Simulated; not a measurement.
**Simulated STM of Rh(110)-(2x1)-K surface alloy**

Aim: Tersoff-Hamann images and vacuum spectra of Rh(110)-(2x1)-K surface alloy.

Method: plane-wave DFT, PBE-D3(BJ), built-in PAW, in the first sound run; inputs show where later runs differ.

**1. Starting point**

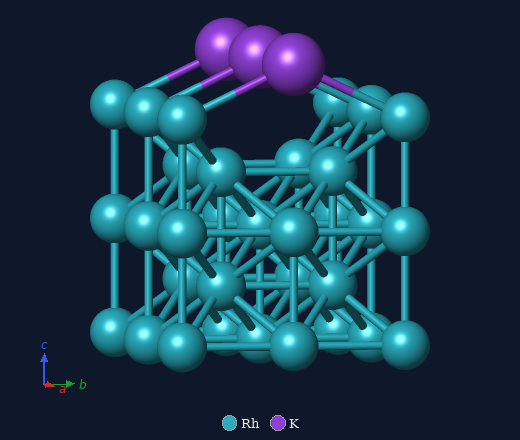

The starting structure, seen from the side, with the c axis up (rhodium blue, potassium purple). 2×1×1 cells are drawn. Some periodic images of atoms are drawn too.

The cell holds 10 atoms: 9 Rh and 1 K. Cell: a = 3.800 Å, b = 5.374 Å, c = 23.650 Å, α = 90.0°, β = 90.0°, γ = 90.0°. Vacuum lies along c.

**2. Relaxing the slab**

The structure is relaxed first, because levels and dipoles at a surface follow the positions of the outer atoms.

The input, input.yaml:

```yaml
crystal:
  lattice:
    - [3.8, 0.0, 0.0]
    - [0.0, 5.374011537, 0.0]
    - [0.0, 0.0, 23.650011537]
  atoms:
    - { symbol: Rh, position: [0.0, 0.0, 0.3594078585] }
    - { symbol: Rh, position: [0.0, 0.5, 0.3594078585] }
    - { symbol: Rh, position: [0.5, 0.25, 0.4162155637] }
    - { symbol: Rh, position: [0.5, 0.75, 0.4162155637] }
    - { symbol: Rh, position: [0.0, 0.0, 0.473023269] }
    - { symbol: Rh, position: [0.0, 0.5, 0.473023269] }
    - { symbol: Rh, position: [0.5, 0.25, 0.5298309742] }
    - { symbol: Rh, position: [0.5, 0.75, 0.5298309742] }
    - { symbol: Rh, position: [0.0, 0.0, 0.5866386794] }
    - { symbol: K, position: [0.0, 0.5, 0.6405921415] }
kpoints:
  mp_grid: { grid: [7, 5, 1] }
hamiltonian:
  xc: pbe
  dispersion: d3bj
scf:
  occupations: { method: fermi_dirac, width: 0.1 }
  convergence: { dr2_threshold: 1.0e-08 }
efield:
  axis: 3
  dipole_correction: true
  ramp_position: 0.97
  ramp_width: 0.06
relax:
  f_tol: 0.015
  max_steps: 90
  constraints: [{ sites: [0, 1, 2, 3] }]
output:
  write_potential: true
  write_density: true
  volumetric_format: npy
```

The run is started by

```console
dft run input.yaml --threads 4 --pin off --max-ram 6144MiB --backend cpu --events-out ev --progress --plain --runs-dir out
```

Numbers of over 12 decimals in the logs are rounded to 6 here.

The log of the run:

```text
Engine: dft, x86_64-unknown-linux-gnu
Pseudopotentials: kind: paw
Pseudopotential: Rh, paw, valence charge 17, recommended cutoff 420 eV (normal), Rh.paw
Pseudopotential: K, paw, valence charge 9, recommended cutoff 420 eV (normal), K.paw
Functional definition: PBE
  parameter kappa = 0.804
  parameter beta = 0.066725
  exchange = pbe_x(kappa = kappa, mu = beta*pi^2/3)
  correlation = pbe_c(beta = beta)
Crystal: 10 atoms, lattice volume = 482.963 Å³
Basis set: ecut = 420 eV, 9383 PW (Γ), exchange–correlation on 54×72×320 points (8 copies of the dense FFT grid, shifted against one another)
Bands: 98, of which v1, the nominal top of the filled ones, is band 81 counted from 1 (80 counted from 0)
Symmetry: 4 space group operations
Space group: Pmm2 (ITA 25), of the structure as read, at distance tolerance 7.8e-5 Å
k-points: 12 of 35
Non-local potential: Rh, projectors of the file, l = 0: 3, l = 1: 2, l = 2: 2, l = 3: 1
Non-local potential: K, projectors of the file, l = 0: 3, l = 1: 2, l = 2: 2
PAW form: soft (Blöchl's): semilocal exchange-correlation on the pseudo side does not see the compensation charge
PAW one-centre angular grid: Rh, 590 points (default); XC on 64 Gauss nodes
PAW one-centre angular grid: K, 110 points (default); XC on 64 Gauss nodes
Initial density: superposition of atomic densities (neutral atoms: chi_scale 0, normalization atom), corrected by the library's trained network
Initial wavefunctions: pseudopotential atomic-orbital guess
Functional: x = pbe(κ = 0.804, μ = 0.219515), c = pbe(β = 0.066725)
SCF iter   1: F=—  HF=-59162.397127 eV  |F-HF|=—  |Δ(HF+E_count)|=         —  Δρ=8.30e-3  dr2=2.04e0  ethr=1.77e-3  p=0.235 e·Å  D=8.82e-2 V/Å  ΔV_dip=-2.09 eV  dr2_dipole=6.32e-1  V_vac-E_F(+/−)=2.31/4.39 eV  ⟨swp⟩=8.2  Hψ=5011  notcnv=0  defer=7
efield: sawtooth ramp at fractional position 0.9700 (set: `efield.ramp_position`, or a place that a band, a saddle search or an elastic batch's reference lends), width 0.0600; the density the first Hamiltonian is built on has a dipole p = 0.235 e·Å; the dipole correction subtracts the counter field D = 8.82e-2 V/Å, which shifts the + side's vacuum level by -2.09 eV against the − side's; the planar-averaged density in the ramp window peaks in size at 2.4e-5 e/Å³
preconditioner: auto → LDOS  [metal: Δε(μ)=0.030 eV  Ē_g=5.406 eV  σ=0.100 eV  W_gap=0.08  n_scr=96 (ndim 8)  ℏωp=15.9 eV  f_vac=0.615  D(μ)=19.37/eV (n_scr^D=166)  β→1.0]
SCF iter   2: F=—  HF=-59162.374458 eV  |F-HF|=—  |Δ(HF+E_count)|=   2.27e-2  Δρ=2.61e-3  dr2=2.31e-2  ethr=1.26e-3  p=0.270 e·Å  D=1.01e-1 V/Å  ΔV_dip=-2.39 eV  dr2_dipole=9.34e-4  V_vac-E_F(+/−)=2.14/4.53 eV  ⟨swp⟩=2.0  Hψ=1440  notcnv=0  defer=21
SCF iter   3: F=—  HF=-59162.379980 eV  |F-HF|=—  |Δ(HF+E_count)|=   5.52e-3  Δρ=1.83e-3  dr2=1.23e-2  ethr=1.43e-5  p=0.273 e·Å  D=1.02e-1 V/Å  ΔV_dip=-2.42 eV  dr2_dipole=1.27e-3  V_vac-E_F(+/−)=2.11/4.52 eV  ⟨swp⟩=3.2  Hψ=2868  notcnv=0  defer=21
SCF iter   4: F=—  HF=-59162.378146 eV  |F-HF|=—  |Δ(HF+E_count)|=   1.83e-3  Δρ=3.28e-4  dr2=8.58e-4  ethr=7.58e-6  p=0.275 e·Å  D=1.03e-1 V/Å  ΔV_dip=-2.43 eV  dr2_dipole=2.80e-5  V_vac-E_F(+/−)=2.10/4.53 eV  ⟨swp⟩=2.2  Hψ=1631  notcnv=0  defer=21
SCF iter   5: F=—  HF=-59162.378492 eV  |F-HF|=—  |Δ(HF+E_count)|=   3.46e-4  Δρ=1.47e-4  dr2=1.60e-4  ethr=5.30e-7  p=0.276 e·Å  D=1.03e-1 V/Å  ΔV_dip=-2.45 eV  dr2_dipole=9.62e-7  V_vac-E_F(+/−)=2.08/4.53 eV  ⟨swp⟩=2.1  Hψ=1705  notcnv=0  defer=21
SCF iter   6: F=—  HF=-59162.378500 eV  |F-HF|=—  |Δ(HF+E_count)|=   7.53e-6  Δρ=5.41e-5  dr2=2.37e-5  ethr=9.85e-8  p=0.277 e·Å  D=1.04e-1 V/Å  ΔV_dip=-2.45 eV  dr2_dipole=4.25e-11  V_vac-E_F(+/−)=2.07/4.52 eV  ⟨swp⟩=2.1  Hψ=1667  notcnv=0  defer=21
SCF iter   7: F=—  HF=-59162.378342 eV  |F-HF|=—  |Δ(HF+E_count)|=   1.58e-4  Δρ=1.88e-5  dr2=3.35e-6  ethr=1.46e-8  p=0.277 e·Å  D=1.04e-1 V/Å  ΔV_dip=-2.45 eV  dr2_dipole=3.38e-7  V_vac-E_F(+/−)=2.07/4.52 eV  ⟨swp⟩=1.8  Hψ=1429  notcnv=0  defer=21
SCF iter   8: F=—  HF=-59162.377892 eV  |F-HF|=—  |Δ(HF+E_count)|=   4.49e-4  Δρ=6.29e-6  dr2=3.40e-7  ethr=2.07e-9  p=0.277 e·Å  D=1.04e-1 V/Å  ΔV_dip=-2.45 eV  dr2_dipole=5.55e-11  V_vac-E_F(+/−)=2.07/4.52 eV  ⟨swp⟩=2.1  Hψ=1486  notcnv=0  defer=19
SCF iter   9: F=—  HF=-59162.377893 eV  |F-HF|=—  |Δ(HF+E_count)|=   4.50e-7  Δρ=2.21e-6  dr2=4.43e-8  ethr=2.10e-10  p=0.277 e·Å  D=1.04e-1 V/Å  ΔV_dip=-2.45 eV  dr2_dipole=1.83e-9  V_vac-E_F(+/−)=2.07/4.52 eV  ⟨swp⟩=2.1  Hψ=1506  notcnv=0  defer=19
SCF iter  10: F=-59162.377893 eV  HF=-59162.377893 eV  |F-HF|=2.79e-9  |Δ(HF+E_count)|=   5.39e-8  Δρ=8.64e-7  dr2=7.20e-9  ethr=6.17e-12  p=0.277 e·Å  D=1.04e-1 V/Å  ΔV_dip=-2.45 eV  dr2_dipole=1.33e-9  V_vac-E_F(+/−)=2.07/4.52 eV  ⟨swp⟩=9.2  Hψ=8064  notcnv=0
SCF 1 converged in 10 iterations: F = -59162.377893 eV  dr2 = 7.20e-9
  greatest PAW one-centre occupation: 1.000 electrons in one spin orbital (limit 2), on the Rh atom at site 4 (counted from 0), in its partial waves of l = 0
relax step   1: F+E_penalty+E_count = -59162.37789296 eV  Δ(F+E_penalty+E_count) = +0.000e0 eV  max|allowed force component| = 1.137e0 eV/Å  Δτ_max = 0.0000 Å  (10 SCF iters, accepted)
Initial density: handed on by an earlier stage of this run
Initial wavefunctions: those handed on with the density
iter 1 solved again at ethr=2.70e-3 eV; its pass at ethr=3.10e-3 eV (dr2=4.38e0 eV) is discarded
SCF iter   1: F=—  HF=-59162.544929 eV  |F-HF|=—  |Δ(HF+E_count)|=         —  Δρ=1.31e-2  dr2=3.64e0  ethr=2.70e-3  p=0.277 e·Å  D=1.04e-1 V/Å  ΔV_dip=-2.45 eV  dr2_dipole=8.61e-1  V_vac-E_F(+/−)=2.04/4.50 eV  ⟨swp⟩=1.0  Hψ=4057  notcnv=0  defer=18
efield: sawtooth ramp at fractional position 0.9700 (set: `efield.ramp_position`, or a place that a band, a saddle search or an elastic batch's reference lends), width 0.0600; the density the first Hamiltonian is built on has a dipole p = 0.277 e·Å; the dipole correction subtracts the counter field D = 1.04e-1 V/Å, which shifts the + side's vacuum level by -2.45 eV against the − side's; the planar-averaged density in the ramp window peaks in size at 2.5e-6 e/Å³
preconditioner: auto → LDOS  [metal: Δε(μ)=0.023 eV  Ē_g=5.503 eV  σ=0.100 eV  W_gap=0.06  n_scr=96 (ndim 8)  ℏωp=15.9 eV  f_vac=0.619  D(μ)=19.08/eV (n_scr^D=158)  β→1.0]
SCF iter   2: F=—  HF=-59162.450299 eV  |F-HF|=—  |Δ(HF+E_count)|=   9.46e-2  Δρ=4.20e-3  dr2=1.56e-1  ethr=2.25e-3  p=0.298 e·Å  D=1.12e-1 V/Å  ΔV_dip=-2.64 eV  dr2_dipole=1.28e-2  V_vac-E_F(+/−)=1.89/4.52 eV  ⟨swp⟩=2.3  Hψ=1254  notcnv=0  defer=20
[...]
SCF iter   8: F=—  HF=-59162.467666 eV  |F-HF|=—  |Δ(HF+E_count)|=   8.95e-7  Δρ=3.22e-6  dr2=8.24e-8  ethr=3.51e-10  p=0.291 e·Å  D=1.09e-1 V/Å  ΔV_dip=-2.58 eV  dr2_dipole=1.82e-9  V_vac-E_F(+/−)=1.94/4.52 eV  ⟨swp⟩=2.3  Hψ=1734  notcnv=0  defer=18
SCF iter   9: F=—  HF=-59162.467666 eV  |F-HF|=—  |Δ(HF+E_count)|=   7.86e-8  Δρ=1.28e-6  dr2=1.72e-8  ethr=5.09e-11  p=0.291 e·Å  D=1.09e-1 V/Å  ΔV_dip=-2.58 eV  dr2_dipole=1.26e-10  V_vac-E_F(+/−)=1.94/4.52 eV  ⟨swp⟩=2.1  Hψ=1582  notcnv=0  defer=18
SCF iter  10: F=-59162.467666 eV  HF=-59162.467666 eV  |F-HF|=4.15e-9  |Δ(HF+E_count)|=   2.24e-8  Δρ=4.24e-7  dr2=1.55e-9  ethr=6.17e-12  p=0.291 e·Å  D=1.09e-1 V/Å  ΔV_dip=-2.58 eV  dr2_dipole=1.05e-10  V_vac-E_F(+/−)=1.94/4.52 eV  ⟨swp⟩=8.9  Hψ=7688  notcnv=0
SCF 3 converged in 10 iterations: F = -59162.467666 eV  dr2 = 1.55e-9
relax step   3: F+E_penalty+E_count = -59162.46766568 eV  Δ(F+E_penalty+E_count) = -1.430e-2 eV  max|allowed force component| = 1.291e-1 eV/Å  Δτ_max = 0.0419 Å  (10 SCF iters, accepted)
SCF iter   1: F=—  HF=-59162.469373 eV  |F-HF|=—  |Δ(HF+E_count)|=         —  Δρ=5.71e-4  dr2=1.22e-3  ethr=6.57e-5  p=0.291 e·Å  D=1.09e-1 V/Å  ΔV_dip=-2.58 eV  dr2_dipole=9.59e-5  V_vac-E_F(+/−)=1.94/4.51 eV  ⟨swp⟩=2.1  Hψ=1984  notcnv=0  defer=20
efield: sawtooth ramp at fractional position 0.9700 (set: `efield.ramp_position`, or a place that a band, a saddle search or an elastic batch's reference lends), width 0.0600; the density the first Hamiltonian is built on has a dipole p = 0.291 e·Å; the dipole correction subtracts the counter field D = 1.09e-1 V/Å, which shifts the + side's vacuum level by -2.58 eV against the − side's; the planar-averaged density in the ramp window peaks in size at 3.0e-6 e/Å³
preconditioner: auto → LDOS  [metal: Δε(μ)=0.018 eV  Ē_g=5.430 eV  σ=0.100 eV  W_gap=0.05  n_scr=96 (ndim 8)  ℏωp=15.9 eV  f_vac=0.618  D(μ)=19.31/eV (n_scr^D=162)  β→1.0]
SCF iter   2: F=—  HF=-59162.469362 eV  |F-HF|=—  |Δ(HF+E_count)|=   1.13e-5  Δρ=2.93e-4  dr2=2.87e-4  ethr=7.51e-7  p=0.291 e·Å  D=1.09e-1 V/Å  ΔV_dip=-2.58 eV  dr2_dipole=9.19e-7  V_vac-E_F(+/−)=1.93/4.51 eV  ⟨swp⟩=2.0  Hψ=1928  notcnv=0  defer=20
SCF iter   3: F=—  HF=-59162.469323 eV  |F-HF|=—  |Δ(HF+E_count)|=   3.88e-5  Δρ=8.46e-5  dr2=8.24e-5  ethr=1.77e-7  p=0.291 e·Å  D=1.09e-1 V/Å  ΔV_dip=-2.58 eV  dr2_dipole=8.28e-6  V_vac-E_F(+/−)=1.93/4.51 eV  ⟨swp⟩=2.0  Hψ=1742  notcnv=0  defer=20
SCF iter   4: F=—  HF=-59162.469120 eV  |F-HF|=—  |Δ(HF+E_count)|=   2.03e-4  Δρ=3.65e-5  dr2=9.12e-6  ethr=5.09e-8  p=0.291 e·Å  D=1.09e-1 V/Å  ΔV_dip=-2.58 eV  dr2_dipole=1.05e-6  V_vac-E_F(+/−)=1.93/4.51 eV  ⟨swp⟩=2.1  Hψ=1620  notcnv=0  defer=20
SCF iter   5: F=—  HF=-59162.468695 eV  |F-HF|=—  |Δ(HF+E_count)|=   4.25e-4  Δρ=9.69e-6  dr2=1.48e-6  ethr=5.63e-9  p=0.291 e·Å  D=1.09e-1 V/Å  ΔV_dip=-2.58 eV  dr2_dipole=1.63e-7  V_vac-E_F(+/−)=1.93/4.51 eV  ⟨swp⟩=2.2  Hψ=1748  notcnv=0  defer=20
SCF iter   6: F=—  HF=-59162.468696 eV  |F-HF|=—  |Δ(HF+E_count)|=   4.37e-7  Δρ=3.56e-6  dr2=8.97e-8  ethr=9.11e-10  p=0.291 e·Å  D=1.09e-1 V/Å  ΔV_dip=-2.58 eV  dr2_dipole=5.61e-9  V_vac-E_F(+/−)=1.93/4.51 eV  ⟨swp⟩=2.2  Hψ=1640  notcnv=0  defer=20
SCF iter   7: F=—  HF=-59162.468696 eV  |F-HF|=—  |Δ(HF+E_count)|=   1.34e-7  Δρ=1.19e-6  dr2=1.38e-8  ethr=5.53e-11  p=0.291 e·Å  D=1.09e-1 V/Å  ΔV_dip=-2.58 eV  dr2_dipole=2.04e-11  V_vac-E_F(+/−)=1.93/4.51 eV  ⟨swp⟩=2.2  Hψ=1715  notcnv=0  defer=20
SCF iter   8: F=-59162.468696 eV  HF=-59162.468696 eV  |F-HF|=8.00e-11  |Δ(HF+E_count)|=   1.78e-8  Δρ=4.99e-7  dr2=4.06e-9  ethr=6.17e-12  p=0.291 e·Å  D=1.09e-1 V/Å  ΔV_dip=-2.58 eV  dr2_dipole=6.72e-11  V_vac-E_F(+/−)=1.93/4.51 eV  ⟨swp⟩=9.3  Hψ=7697  notcnv=0
SCF 4 converged in 8 iterations: F = -59162.468696 eV  dr2 = 4.06e-9
relax step   4: F+E_penalty+E_count = -59162.46869592 eV  Δ(F+E_penalty+E_count) = -1.030e-3 eV  max|allowed force component| = 1.449e-2 eV/Å  Δτ_max = 0.0121 Å  (8 SCF iters, accepted)
NSCF: frozen V_eff on 12 k-points
the band table was solved once a step of the walk had ended and its energy, with any forces and stress, was formed, with the checks that follow a solve (5630 applications of the Hamiltonian). They found nothing against the state; the energy, forces and stress were not computed again (output.eigenvalues in the input reference)
WARN: The output density's exchange-correlation potential varies sharply where the density is thin. Do not read a vacuum level from v_tot or v_xc, or from such a field of the output density. On a cell that repeats whose density bears no net charge and no dipole along the vacuum's axis use v_es (v_loc + v_h of the components); under efield.dipole_correction with no amplitude use v_es + v_field, which holds any externa [...]
SCF converged after 8 iterations
Free energy (F): -59162.468696 eV
Harris-Foulkes:  -59162.468696 eV  (|F-HF|=8.00e-11)
Internal energy: -59161.845618 eV  (E = F + TS)
E sigma→0 (E₀):  -59162.157157 eV
Entropy (-TS):   -0.623078 eV (-62.308 meV/atom)
Fermi energy:    3.867324 eV
Dipole field:    D = 0.109154 V/Å  (p = 0.291335 e·Å, saw-weighted, corrected)
Work function:   Φ+ = 1.9295 eV   Φ− = 4.5111 eV
Levels:          The Fermi level and band energies are counted from a zero that moves with the ramp; work functions are not
--- Per-component energies (eV) ---
  E_band       = -3645.942911
  E_kinetic    = 5407.167894
  E_local      = -249435.135568  (includes V_loc(G=0)·N_el)
  E_nonlocal   = 3218.449618
  E_hartree    = 121143.564981
  E_xc         = -2122.957080
  E_vxc        = -2659.003303  (∫ρ·V_xc dr)
  E_paw        = -33069.510512  (= ΣΔE_a)
  E_vpaw       = -2477.417536  (= ΣTr[D̂ρ^β])
  E_aug_tail   = 0.007727  (compensation charges beyond the density's cutoff)
  E_efield     = 0.015900  (sawtooth field / dipole correction)
  E_vefield    = 12.868443  (∫n·V_field dr)
  E_ewald      = 95700.609587
  E_disp       = -4.058166  (pairwise vdW)
  E_smearing   = -0.623078  (= −TS)
  E_closure    = -0.000000  (closes the sum)
  Σ components = -59162.468696   (vs F -59162.468696, Δ=0.00e0)
--- Forces (eV/Å), atoms counted from 1 ---
  atom   1  Rh    -0.00000000     0.00000000     0.68956629
  atom   2  Rh    -0.00000000     0.00000000     0.80581990
  atom   3  Rh    -0.00000000     0.23699841    -0.73569277
  atom   4  Rh     0.00000000    -0.23699841    -0.73569277
  atom   5  Rh     0.00000000    -0.00000000    -0.01448612
  atom   6  Rh     0.00000000    -0.00000000    -0.01059070
  atom   7  Rh    -0.00000000     0.00438513     0.00557449
  atom   8  Rh     0.00000000    -0.00438513     0.00557449
  atom   9  Rh    -0.00000000     0.00000000    -0.00671774
  atom  10  K      0.00000000    -0.00000000    -0.00336090
  max |Σ_I F_I| component: 5.82e-6 eV/Å
--- Band table (eV; the first three rows and the last of 12) ---
  k-point 0: bands = [... 77 lower, 3.7167, 3.9107, 3.9900, 3.9995, 4.0825, 4.2077, 4.2767, 4.3326, ... 13 higher]
  k-point 1: bands = [... 77 lower, 3.6766, 3.8243, 3.8723, 3.9385, 3.9985, 4.1269, 4.2281, 4.3413, ... 13 higher]
  k-point 2: bands = [... 77 lower, 3.5198, 3.5537, 3.5682, 3.7167, 3.8495, 3.8763, 3.9568, 4.0874, ... 13 higher]
  k-point 11: bands = [... 77 lower, 3.0098, 3.2106, 3.4401, 3.5529, 3.7595, 3.7930, 3.8682, 4.0921, ... 13 higher]
--- Relaxed structure (4 steps of the walk, 4 accepted, 0 SCFs on fresh bases) ---
  F+E_penalty+E_count = -59162.46869592 eV   max|allowed force component| = 1.449e-2 eV/Å
  atoms:
    - { symbol: Rh, position: [0.0, 0.0, 0.3594078585] }
    - { symbol: Rh, position: [0.0, 0.5, 0.3594078585] }
    - { symbol: Rh, position: [0.500000, 0.25, 0.416216] }
    - { symbol: Rh, position: [0.500000, 0.75, 0.416216] }
    - { symbol: Rh, position: [0, 0, 0.470504] }
    - { symbol: Rh, position: [0, 0.5, 0.473079] }
    - { symbol: Rh, position: [0.500000, 0.251890, 0.529449] }
    - { symbol: Rh, position: [0.500000, 0.748110, 0.529449] }
    - { symbol: Rh, position: [0, 0, 0.580074] }
    - { symbol: K, position: [0, 0.5, 0.639202] }
```

Elapsed: 50 s, on 4 threads of Intel Xeon Platinum 8259CL at 2.50GHz (Skylake/Cascade Lake), shared host; peak memory 1.4 GiB; 3.2 min of CPU time.

Relaxation path:

```
step  energy less that of the first step (eV)  largest force component (eV/Å)
   1                                   0.0000                          1.1366
   2                                  -0.0755                          0.5195
   3                                  -0.0898                          0.1291
   4                                  -0.0908                          0.0145
```

The run keeps the 4 symmetry operations that it works with, so distortions that break them were not tested.

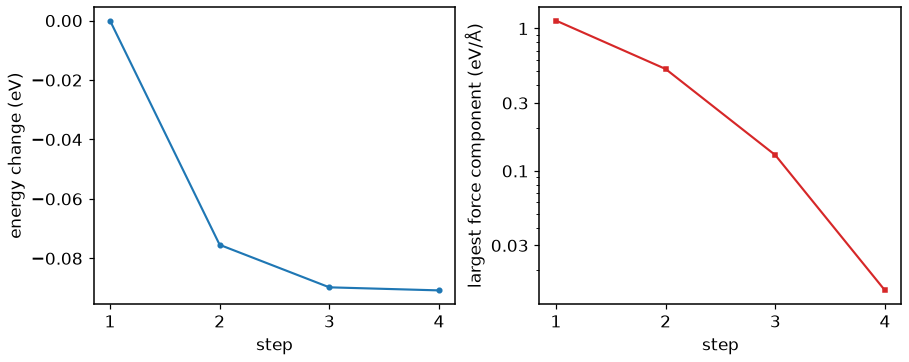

Energy and largest force along the relaxation.

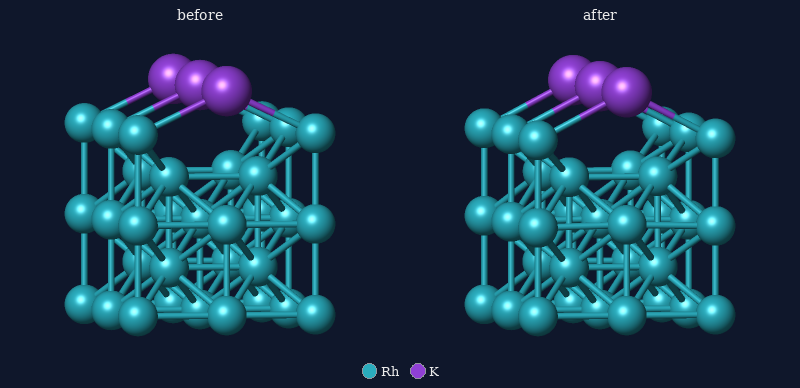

The structure before and after the relaxation, drawn at the same scale.

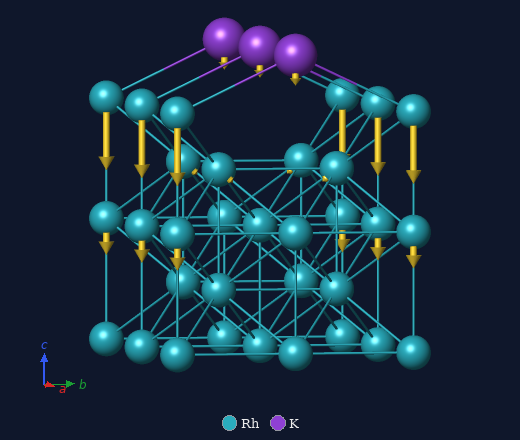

Displacements in the relaxation, exaggerated; the longest in the cell stands for 0.16 Å. 2×1×1 cells are drawn. Some periodic images of atoms are drawn too.

The atoms that moved most (Å):

```
atom     dx      dy      dz  length
 Rh9  0.000   0.000  -0.155   0.155
 Rh5  0.000   0.000  -0.060   0.060
 K10  0.000   0.000  -0.033   0.033
 Rh8  0.000  -0.010  -0.009   0.014
 Rh7  0.000   0.010  -0.009   0.014
```

Final coordinates:

```cif
data_structure
_symmetry_space_group_name_H-M 'P 1'
_symmetry_Int_Tables_number 1
_cell_length_a 3.8000
_cell_length_b 5.3740
_cell_length_c 23.6500
_cell_angle_alpha 90.000
_cell_angle_beta 90.000
_cell_angle_gamma 90.000
_cell_volume 482.96
loop_
_atom_site_label
_atom_site_type_symbol
_atom_site_fract_x
_atom_site_fract_y
_atom_site_fract_z
_atom_site_occupancy
Rh1 Rh 0.00000 0.00000 0.35941 1
Rh2 Rh 0.00000 0.50000 0.35941 1
Rh3 Rh 0.50000 0.25000 0.41622 1
Rh4 Rh 0.50000 0.75000 0.41622 1
Rh5 Rh 0.00000 0.00000 0.47050 1
Rh6 Rh 0.00000 0.50000 0.47308 1
Rh7 Rh 0.50000 0.25189 0.52945 1
Rh8 Rh 0.50000 0.74811 0.52945 1
Rh9 Rh 0.00000 0.00000 0.58007 1
K10 K 0.00000 0.50000 0.63920 1
```

Numbers from this step:

* energy at zero smearing: -59162.1572 eV
* work function, upper face: 1.930 eV
* work function, lower face: 4.511 eV
* dipole along the normal: 0.2913 e·Å
* step between the vacuum levels: -2.582 eV

The relaxation took 4 steps and lowered the energy by 0.091 eV; the largest force on the free atoms ends at 0.014 eV/Å.

The work function of the upper face is 1.93 eV.

[end of part 1 of 3]

[Logs are printed without paths, hosts, clocks, repeated set-up lines and the standing remarks that a program may print on its own settings, such as how far it seeks lower states.]

[Hosts, paths, dates, database ids (printed as entryN), source tags and the programs' standing remarks are cut or masked in the printed files.]
